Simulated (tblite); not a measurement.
**C₄H₁₀AlClF (charge −1): geometry relaxation (part 1 of 2)**

- system: C₄H₁₀AlClF, charge −1
- method: GFN2-xTB geometry optimisation, gas phase (tblite 0.8.0)

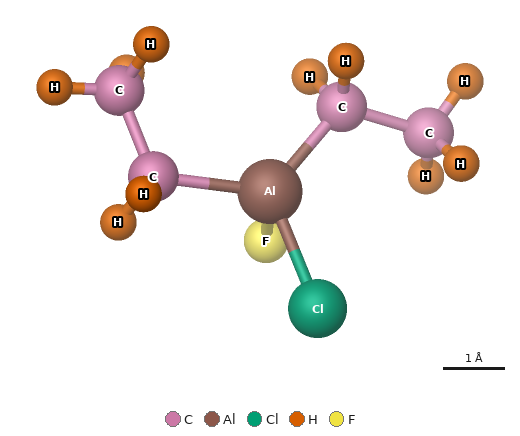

*The starting structure (ball-and-stick view, seen at a tilt). Sticks mark near contacts.*

### Input
```
{"job": {"kind": "relax", "xc": "GFN2-xTB", "basis": "xTB"}, "charge": -1, "multiplicity": 1}
C      2.670000    -0.580900     0.705700
C      1.356400    -0.362400    -0.109800
Al    -0.125200     0.496100     0.799200
Cl     0.198500     1.448300     2.668900
C     -1.953400     0.639300     0.076700
C     -2.181200    -0.010600    -1.309800
H      3.053900     0.382200     1.083900
H      3.457500    -1.033700     0.108500
H      2.501500    -1.228900     1.586100
H      0.984000    -1.339900    -0.472300
H      1.562700     0.219100    -1.007000
H     -2.660500     0.224400     0.814100
H     -2.212000     1.722400     0.042500
H     -1.961000    -1.094100    -1.289800
H     -1.519300     0.437000    -2.073400
H     -3.211800     0.118300    -1.637900
F     -0.305000    -0.930400     1.978900
```

The first line tells a small driver script what to run in tblite; the rest is the geometry in Å.

Hardware: 1 CPU thread, shared host.

Launched with:
```bash
OMP_NUM_THREADS=1 python <driver script> task.json out
```

### The program's output
```
step      E/eV     max force
  0    -662.17951    4.437
  1    -662.54762    3.388
  2    -662.98930    3.184
  3    -663.12766    1.559
  4    -663.29190    0.629
  5    -663.36575    0.431
  6    -663.37870    0.451
  7    -663.39293    0.433
  8    -663.40953    0.350
  9    -663.42865    0.363
 10    -663.44353    0.315
 11    -663.45429    0.240
 12    -663.46402    0.203
 13    -663.47327    0.295
 14    -663.48086    0.267
 15    -663.48612    0.220
 16    -663.49044    0.162
 17    -663.49465    0.170
 18    -663.49804    0.154
 19    -663.50062    0.150
 20    -663.50256    0.127
 21    -663.50386    0.084
 22    -663.50478    0.082
 23    -663.50563    0.086
 24    -663.50663    0.085
 25    -663.50780    0.080
 26    -663.50887    0.080
 27    -663.50965    0.069
 28    -663.51028    0.055
 29    -663.51090    0.054
 30    -663.51151    0.057
 31    -663.51203    0.052
 32    -663.51248    0.054
 33    -663.51297    0.055
 34    -663.51364    0.077
 35    -663.51447    0.079
 36    -663.51528    0.062
 37    -663.51598    0.063
 38    -663.51662    0.063
 39    -663.51726    0.057
 40    -663.51796    0.058
 41    -663.51864    0.069
 42    -663.51926    0.069
 43    -663.51993    0.063
 44    -663.52073    0.061
 45    -663.52160    0.059
 46    -663.52229    0.052
 47    -663.52280    0.050
 48    -663.52321    0.049
 49    -663.52361    0.048
 50    -663.52408    0.047
 51    -663.52462    0.069
 52    -663.52524    0.076
 53    -663.52597    0.072
 54    -663.52678    0.062
 55    -663.52745    0.061
 56    -663.52781    0.089
 57    -663.52830    0.046
 58    -663.52867    0.040
 59    -663.52891    0.024
 60    -663.52902    0.027
 61    -663.52911    0.023
 62    -663.52918    0.018
 63    -663.52927    0.022
 64    -663.52935    0.028
 65    -663.52943    0.033
 66    -663.52953    0.030
 67    -663.52964    0.032
 68    -663.52973    0.034
 69    -663.52981    0.028
 70    -663.52990    0.022
 71    -663.53003    0.025
 72    -663.53021    0.031
 73    -663.53039    0.030
 74    -663.53055    0.032
 75    -663.53072    0.036
 76    -663.53093    0.036
 77    -663.53118    0.037
 78    -663.53149    0.039
 79    -663.53185    0.040
 80    -663.53224    0.050
 81    -663.53265    0.054
 82    -663.53307    0.051
 83    -663.53340    0.045
 84    -663.53364    0.032
 85    -663.53379    0.035
 86    -663.53391    0.022
 87    -663.53401    0.019
 88    -663.53414    0.023
 89    -663.53423    0.028
 90    -663.53437    0.026
 91    -663.53446    0.020
 92    -663.53455    0.020
 93    -663.53463    0.026
 94    -663.53473    0.030
 95    -663.53485    0.033
 96    -663.53497    0.024
 97    -663.53508    0.023
 98    -663.53519    0.024
 99    -663.53530    0.025
100    -663.53543    0.026
101    -663.53558    0.027
102    -663.53573    0.034
103    -663.53587    0.035
104    -663.53607    0.041
105    -663.53636    0.045
106    -663.53674    0.056
107    -663.53709    0.039
108    -663.53733    0.040
109    -663.53752    0.027
110    -663.53770    0.033
111    -663.53796    0.031
112    -663.53816    0.025
113    -663.53827    0.027
114    -663.53834    0.023
115    -663.53843    0.019
116    -663.53854    0.021
117    -663.53859    0.025
118    -663.53866    0.023
119    -663.53877    0.031
120    -663.53895    0.042
121    -663.53925    0.047
122    -663.53963    0.051
123    -663.54001    0.045
124    -663.54028    0.030
125    -663.54040    0.021
126    -663.54048    0.020
127    -663.54055    0.021
128    -663.54064    0.023
129    -663.54076    0.023
130    -663.54088    0.025
131    -663.54097    0.026
132    -663.54103    0.017
133    -663.54108    0.013
134    -663.54115    0.017
135    -663.54123    0.019
136    -663.54133    0.020
137    -663.54143    0.023
138    -663.54160    0.036
139    -663.54185    0.037
140    -663.54218    0.041
141    -663.54252    0.038
142    -663.54258    0.061
143    -663.54287    0.032
144    -663.54300    0.025
145    -663.54314    0.022
146    -663.54326    0.019
147    -663.54331    0.019
148    -663.54335    0.010
```

### Trajectory as extended XYZ (Å, eV, eV/Å), 13 of the 149 frames kept, from step=0 to step=148
```
17
Properties=species:S:1:pos:R:3:forces:R:3 step=0 energy=-662.17951
C     2.6700   -0.5809    0.7057   -0.5690   0.3230   0.1490
C     1.3564   -0.3624   -0.1098    1.3100  -0.2920  -0.4670
Al   -0.1252    0.4961    0.7992   -0.5010  -2.1540   3.8470
Cl    0.1985    1.4483    2.6689    0.2730   1.5820  -0.2820
C    -1.9534    0.6393    0.0767   -0.4440   0.5950  -0.8220
C    -2.1812   -0.0106   -1.3098    0.2670   0.0230   0.1470
H     3.0539    0.3822    1.0839   -0.2290  -0.3280  -0.1370
H     3.4575   -1.0337    0.1085    0.1130  -0.1390  -0.2080
H     2.5015   -1.2289    1.5861   -0.1620   0.3880  -0.5290
H     0.9840   -1.3399   -0.4723    0.1920   0.3060   0.1370
H     1.5627    0.2191   -1.0070    0.6530  -0.1000  -0.5730
H    -2.6605    0.2244    0.8141    0.2450  -0.0420  -0.2350
H    -2.2120    1.7224    0.0425   -0.2730  -0.2770  -0.2920
H    -1.9610   -1.0941   -1.2898   -0.0800   0.5570   0.1450
H    -1.5193    0.4370   -2.0734   -0.2560  -0.1400   0.3530
H    -3.2118    0.1183   -1.6379   -0.1600  -0.0280  -0.1300
F    -0.3050   -0.9304    1.9789   -0.3790  -0.2730  -1.1020
17
Properties=species:S:1:pos:R:3:forces:R:3 step=12 energy=-663.46402
C     2.6736   -0.5533    0.6837   -0.1220  -0.0170  -0.0510
C     1.3834   -0.3208   -0.1125    0.0650  -0.0570  -0.1040
Al   -0.1919    0.2041    1.0794   -0.0470  -0.1030   0.0870
Cl    0.2359    1.7218    2.4644    0.0610   0.1680   0.0560
C    -1.9296    0.6526    0.0975   -0.1450   0.0650  -0.1060
C    -2.1493    0.0117   -1.2781   -0.0570  -0.0020   0.0460
H     3.0818    0.3882    1.0588   -0.1150  -0.0840   0.0390
H     3.4539   -1.0345    0.0860    0.0440  -0.0750  -0.0350
H     2.4367   -1.1998    1.5285    0.1520   0.0780   0.0700
H     1.0525   -1.3005   -0.4985    0.1170  -0.0010  -0.0390
H     1.6368    0.2514   -1.0144   -0.0740   0.1110   0.0280
H    -2.7124    0.2420    0.7636    0.0250   0.0430  -0.0580
H    -2.1983    1.7182    0.0019    0.1360  -0.0480   0.0750
H    -1.9387   -1.0561   -1.2259    0.0340   0.0340  -0.0700
H    -1.5146    0.4536   -2.0502    0.0560  -0.0550   0.1870
H    -3.1861    0.1400   -1.6021   -0.0980  -0.0610  -0.0940
F    -0.4785   -1.2124    1.9824   -0.0330   0.0050  -0.0300
17
Properties=species:S:1:pos:R:3:forces:R:3 step=25 energy=-663.50780
C     2.6685   -0.5645    0.6765    0.0520  -0.0030  -0.0050
C     1.3688   -0.3564   -0.1066   -0.0360   0.0270   0.0150
Al   -0.2235    0.1439    1.1035    0.0360   0.0390   0.0020
Cl    0.2710    1.7758    2.3642    0.0060  -0.0620  -0.0190
C    -1.9566    0.6315    0.1161    0.0470   0.0020   0.0490
C    -2.1526    0.0030   -1.2632   -0.0120   0.0010  -0.0330
H     3.0521    0.3891    1.0372   -0.0270   0.0270   0.0430
H     3.4575   -1.0333    0.0753   -0.0160  -0.0100  -0.0250
H     2.4863   -1.1968    1.5454    0.0050  -0.0130  -0.0030
H     1.1237   -1.3093   -0.5995   -0.0040   0.0040  -0.0190
H     1.5812    0.3375   -0.9318   -0.0180   0.0020  -0.0190
H    -2.7851    0.2956    0.7602   -0.0360  -0.0330  -0.0080
H    -2.1160    1.7136    0.0201   -0.0090   0.0670  -0.0300
H    -1.9341   -1.0625   -1.2296   -0.0060  -0.0360   0.0050
H    -1.4767    0.4566   -1.9851    0.0750  -0.0100  -0.0250
H    -3.1725    0.1287   -1.6429   -0.0530   0.0060   0.0060
F    -0.5369   -1.2463    2.0247   -0.0050  -0.0090   0.0670
17
Properties=species:S:1:pos:R:3:forces:R:3 step=37 energy=-663.51598
C     2.6577   -0.5587    0.6655    0.0260  -0.0020   0.0020
C     1.3462   -0.3595   -0.1045    0.0250  -0.0080   0.0210
Al   -0.2332    0.1260    1.1270   -0.0010  -0.0200   0.0100
Cl    0.3252    1.7471    2.3650   -0.0070   0.0240   0.0030
C    -1.9531    0.6266    0.1126   -0.0090   0.0020   0.0090
C    -2.1378   -0.0077   -1.2694   -0.0010   0.0140   0.0220
H     3.0199    0.3882    1.0642   -0.0420   0.0340   0.0050
H     3.4511   -0.9851    0.0415    0.0270  -0.0030  -0.0420
H     2.5036   -1.2278    1.5123   -0.0290  -0.0200  -0.0150
H     1.1370   -1.2985   -0.6383   -0.0520  -0.0120   0.0150
H     1.5317    0.3705   -0.9060    0.0080   0.0140   0.0140
H    -2.8083    0.3062    0.7300    0.0080  -0.0050   0.0350
H    -2.0922    1.7137    0.0085    0.0110  -0.0130  -0.0290
H    -1.9703   -1.0832   -1.2123    0.0090   0.0300  -0.0310
H    -1.4250    0.4088   -1.9809    0.0230  -0.0530   0.0240
H    -3.1455    0.1570   -1.6701    0.0070   0.0060  -0.0050
F    -0.5519   -1.2175    2.1193   -0.0050   0.0120  -0.0370
17
Properties=species:S:1:pos:R:3:forces:R:3 step=49 energy=-663.52361
C     2.6460   -0.5554    0.6442    0.0060  -0.0010  -0.0050
C     1.3183   -0.3539   -0.0938    0.0250  -0.0200  -0.0240
Al   -0.2385    0.1255    1.1593    0.0100   0.0180  -0.0430
Cl    0.3524    1.7587    2.3663   -0.0290   0.0130   0.0160
C    -1.9367    0.6171    0.1159   -0.0440   0.0130   0.0030
C    -2.1095   -0.0290   -1.2616    0.0010   0.0100  -0.0010
H     2.9581    0.3807    1.1074    0.0160  -0.0190   0.0080
H     3.4549   -0.8969   -0.0144   -0.0210   0.0150  -0.0100
H     2.5264   -1.2914    1.4399    0.0030   0.0020  -0.0160
H     1.0894   -1.2820   -0.6400    0.0230   0.0060   0.0080
H     1.4836    0.3953   -0.8838   -0.0090  -0.0220   0.0260
H    -2.8038    0.3220    0.7287   -0.0280   0.0000   0.0050
H    -2.0566    1.7032   -0.0144    0.0060   0.0100   0.0010
H    -2.0221   -1.1133   -1.1960    0.0100   0.0210   0.0360
H    -1.3361    0.3237   -1.9427    0.0070  -0.0210  -0.0080
H    -3.0847    0.2041   -1.7075    0.0170  -0.0030  -0.0060
F    -0.5860   -1.2022    2.1570    0.0080  -0.0210   0.0120
17
Properties=species:S:1:pos:R:3:forces:R:3 step=62 energy=-663.52918
C     2.6460   -0.5578    0.6209   -0.0010   0.0040  -0.0050
C     1.3013   -0.3586   -0.0853   -0.0050   0.0110   0.0140
Al   -0.2548    0.1274    1.1734   -0.0010  -0.0140   0.0070
Cl    0.3103    1.7779    2.3708    0.0020  -0.0040   0.0120
C    -1.9472    0.6339    0.1229    0.0010  -0.0070  -0.0040
C    -2.0810   -0.0425   -1.2439   -0.0030   0.0000   0.0030
H     2.9292    0.3506    1.1520    0.0120  -0.0040   0.0060
H     3.4533   -0.8104   -0.0769    0.0140  -0.0050  -0.0090
H     2.5713   -1.3597    1.3550   -0.0020   0.0020   0.0070
H     1.0786   -1.2805   -0.6431   -0.0110   0.0090  -0.0050
H     1.4451    0.4065   -0.8631    0.0000   0.0030  -0.0110
H    -2.8377    0.3624    0.7124   -0.0100   0.0100   0.0040
H    -2.0432    1.7197   -0.0292    0.0100  -0.0040  -0.0150
H    -2.0623   -1.1258   -1.1314    0.0040  -0.0050   0.0030
H    -1.2494    0.2348   -1.8902    0.0030   0.0010   0.0010
H    -3.0120    0.2294   -1.7556   -0.0100  -0.0030  -0.0030
F    -0.5923   -1.2011    2.1759   -0.0020   0.0070  -0.0050
```

The GFN2-xTB geometry optimisation behind this (17 atoms in its input) needed 2.3 s of wall time on one thread of Arm Neoverse V1. The machine was shared with other jobs, which can slow a run.
